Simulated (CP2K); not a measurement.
**C7H14O (SMILES C[C@H]1CC[C@@H](O)CC1), run twice**

Aim: energy and gradient of C7H14O at GFN1-xTB.

Program for the calculation: CP2K 2026.2.

6 further runs of the same task are left out: 3 that didn't finish, 3 set aside as unsound or not needed.

**1. The system as given**

C7H14O has 22 atoms, charge 0, and is taken as a singlet. SMILES: `C[C@H]1CC[C@@H](O)CC1`. Geometry: relaxed at GFN2-xTB. This is one conformer, not always the lowest.

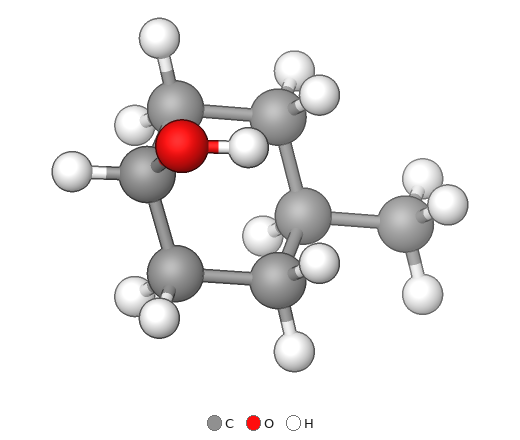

The structure, seen from a chosen angle (carbon grey, oxygen red, hydrogen white).

**2. The input as first written**

File mol.inp:

```
&GLOBAL
  PROJECT_NAME mol
  RUN_TYPE ENERGY_FORCE
  PRINT_LEVEL MEDIUM
&END GLOBAL

&FORCE_EVAL
  METHOD Quickstep
  &DFT
    CHARGE 4
    &QS
      METHOD XTB
      EPS_DEFAULT 1.0E-10
      &XTB
        GFN_TYPE TBLITE
        &TBLITE
          METHOD GFN1
        &END TBLITE
        CHECK_ATOMIC_CHARGES F
      &END XTB
    &END QS
    &POISSON
      PERIODIC NONE
      POISSON_SOLVER ANALYTIC
    &END POISSON
    &SCF
      SCF_GUESS ATOMIC
      EPS_SCF 1.0E-07
      MAX_SCF 62
      ADDED_MOS 4
      &DIAGONALIZATION
        ALGORITHM STANDARD
      &END DIAGONALIZATION
      &MIXING
        METHOD DIRECT_P_MIXING
        ALPHA 0.4
      &END MIXING
      &SMEAR ON
        METHOD FERMI_DIRAC
        ELECTRONIC_TEMPERATURE [K] 300
      &END SMEAR
    &END SCF
    &PRINT
      &MOMENTS
        PERIODIC F
        REFERENCE COM
        MAX_MOMENT 1
      &END MOMENTS
      &MO ON
        ENERGIES T
        OCCUPATION_NUMBERS T
        NDIGITS 6
        &EACH
          QS_SCF 0
        &END EACH
        ADD_LAST NUMERIC
      &END MO
      &HIRSHFELD OFF
      &END HIRSHFELD
    &END PRINT
  &END DFT
  &SUBSYS
    &CELL
      ABC 21.7 19.6 20.8
      PERIODIC NONE
    &END CELL
    &COORD
      C      2.234890     0.090510     1.121030
      C      0.875540    -0.365840     0.598450
      C     -0.248710     0.505040     1.160940
      C     -1.611770     0.041200     0.651280
      C     -1.677340     0.033940    -0.882040
      O     -1.709810     1.337640    -1.417860
      C     -0.521380    -0.797100    -1.455330
      C      0.833620    -0.327140    -0.929510
      H      3.026960    -0.542770     0.728070
      H      2.436590     1.116700     0.819850
      H      2.263140     0.041200     2.207200
      H      0.705480    -1.399240     0.921850
      H     -0.077700     1.547480     0.877430
      H     -0.238710     0.462290     2.252150
      H     -2.395960     0.696960     1.034590
      H     -1.809240    -0.970310     1.010760
      H     -2.629090    -0.408650    -1.198500
      H     -0.892480     1.782280    -1.166470
      H     -0.675780    -1.841590    -1.178620
      H     -0.543150    -0.727310    -2.544470
      H      1.619440    -0.966590    -1.337370
      H      1.035460     0.691320    -1.273420
    &END COORD
    &TOPOLOGY
      &CENTER_COORDINATES
      &END CENTER_COORDINATES
    &END TOPOLOGY
  &END SUBSYS
  &PRINT
    &FORCES ON
    &END FORCES
  &END PRINT
&END FORCE_EVAL
```

Command:

```bash
OMP_NUM_THREADS=1 cp2k.psmp -i mol.inp -o mol.out
```

The log of the run:

```text
CP2K| version string:                                       CP2K version 2026.2
[...]
 GLOBAL| Method name                                                        CP2K
[...]
 GLOBAL| Run type                                                   ENERGY_FORCE
[...]
                             - Atoms:                                         22
[...]
                             - Spherical basis functions:                     60
[...]
 Number of electrons:                                                         44
[...]
  *** SCF run converged in    24 steps ***
[...]
  Fermi energy:                                                -1.22166947943680
[...]
 TB_DIPOLE| Moment [Debye]          5.70976820      -2.93124019       4.12979650
 TB_DIPOLE| Derivative [a.u.]       0.00000000       0.00000000       0.00000000
[...]
 ENERGY| Total FORCE_EVAL ( QS ) energy [hartree]            -23.749753283752202
 FORCES| Atomic forces [hartree/bohr]
 FORCES|   Atom     x               y               z               |f|
 FORCES|      1 -3.92869004E-02 -6.88898390E-03 -1.78926049E-02   4.37157174E-02
 FORCES|      2  3.73644478E-02 -4.37529174E-03  2.14056657E-02   4.32833416E-02
 FORCES|      3 -2.97784373E-02  9.35923780E-03 -2.58989561E-02   4.05599136E-02
 FORCES|      4  4.05333678E-02 -2.68048661E-02  1.78782196E-02   5.17791994E-02
 FORCES|      5 -1.69937467E-02  8.83858013E-02 -4.37096153E-02   1.00056823E-01
 FORCES|      6  7.79790129E-03 -7.92342234E-02  3.54836856E-02   8.71662857E-02
 FORCES|      7  3.07312271E-02 -1.92975007E-02  3.72094996E-02   5.19745006E-02
 FORCES|      8 -3.48404230E-02  1.31477352E-02 -1.66568673E-02   4.07942305E-02
 FORCES|      9  1.77424653E-02 -7.43940131E-03 -8.72805818E-03   2.11262578E-02
 FORCES|     10  2.11276097E-02  1.71068921E-02  4.25144200E-03   2.75153849E-02
 FORCES|     11  2.55709008E-03  4.16201438E-03  2.06218402E-02   2.11924837E-02
 FORCES|     12 -3.85561737E-03 -1.31460188E-02  3.18867474E-03   1.40659604E-02
 FORCES|     13  4.44624482E-03  8.36512342E-03  7.71992738E-03   1.22205426E-02
[...]
```

Run time: 1 s. Hardware: 1 thread of Intel Xeon 6975P-C (Granite Rapids), shared host; peak memory 0.19 GiB.

**3. Diagnosis**

The run finished; that doesn't make the result usable.

Cause: the charge typed isn't that of the species meant. To mend it: charge 0 in place of 4.

**4. Second attempt**

mol.inp, as its differences from that of step 2:

```diff
@@ -7,5 +7,6 @@
 &FORCE_EVAL
-  METHOD Quickstep
+  METHOD QS
   &DFT
-    CHARGE 4
+    CHARGE 0
+    MULTIPLICITY 1
     &QS
@@ -28,3 +29,3 @@
       EPS_SCF 1.0E-07
-      MAX_SCF 62
+      MAX_SCF 150
       ADDED_MOS 4
@@ -63,3 +64,3 @@
     &CELL
-      ABC 21.7 19.6 20.8
+      ABC [angstrom] 21.7 19.6 20.8
       PERIODIC NONE
```

Command:

```bash
OMP_NUM_THREADS=1 cp2k.psmp -i mol.inp -o mol.out
```

The log of the run:

```text
CP2K| version string:                                       CP2K version 2026.2
[...]
 GLOBAL| Method name                                                        CP2K
[...]
 GLOBAL| Run type                                                   ENERGY_FORCE
[...]
                             - Atoms:                                         22
[...]
                             - Spherical basis functions:                     60
[...]
 Number of electrons:                                                         48
[...]
  *** SCF run converged in    12 steps ***
[...]
  Fermi energy:                                                -0.17473225014739
[...]
 TB_DIPOLE| Moment [Debye]          1.29030965      -0.83411935       1.00726885
 TB_DIPOLE| Derivative [a.u.]       0.00000000       0.00000000       0.00000000
[...]
 ENERGY| Total FORCE_EVAL ( QS ) energy [hartree]            -27.087959390147493
 FORCES| Atomic forces [hartree/bohr]
 FORCES|   Atom     x               y               z               |f|
 FORCES|      1  1.02950661E-03  1.00033086E-03  8.60236267E-05   1.43803538E-03
 FORCES|      2 -1.17350176E-03 -1.51822615E-03  1.82000680E-04   1.92749611E-03
 FORCES|      3  1.65598738E-04  2.13692707E-03  1.65231264E-03   2.70629217E-03
 FORCES|      4 -1.58182039E-03  8.42249785E-04 -7.37789152E-04   1.93800755E-03
 FORCES|      5 -3.62869347E-03 -1.99621502E-03 -1.12532363E-03   4.29169477E-03
 FORCES|      6  4.12552269E-03  3.13123496E-04  2.07095432E-03   4.62675216E-03
 FORCES|      7 -1.18775214E-03  5.68950288E-04 -1.13613586E-03   1.73932868E-03
 FORCES|      8  1.86185465E-03  8.12095833E-04 -1.92893419E-03   2.80121215E-03
 FORCES|      9  1.15865543E-03 -1.51199637E-03 -9.05534061E-04   2.10917220E-03
 FORCES|     10  1.95837406E-04  2.00964472E-03 -6.84251421E-04   2.13195314E-03
 FORCES|     11 -4.24485301E-04 -3.33581532E-04  1.97974171E-03   2.05203354E-03
 FORCES|     12  8.71542343E-05 -2.40097771E-03  9.91618487E-04   2.59915314E-03
 FORCES|     13 -2.54371426E-04  1.75974696E-03 -9.19607426E-04   2.00177221E-03
[...]
```

Run time: 0.97 s. Hardware: 1 thread of Intel Xeon 6975P-C (Granite Rapids), shared host; peak memory 0.19 GiB.

**5. Outcome**

At GFN1-xTB:

| quantity | value |
| --- | --- |
| total energy | -27.08796 Eh |
| dipole moment (from atomic charges alone) | 1.84 D |
| HOMO energy | -11.99 eV |
| LUMO energy | -3.88 eV |
| HOMO–LUMO gap | 8.11 eV |
| largest force on an atom | 0.245 eV/Å |

**Reading.** The dipole comes from point charges on the atoms alone, without atomic dipoles, so it is partial.
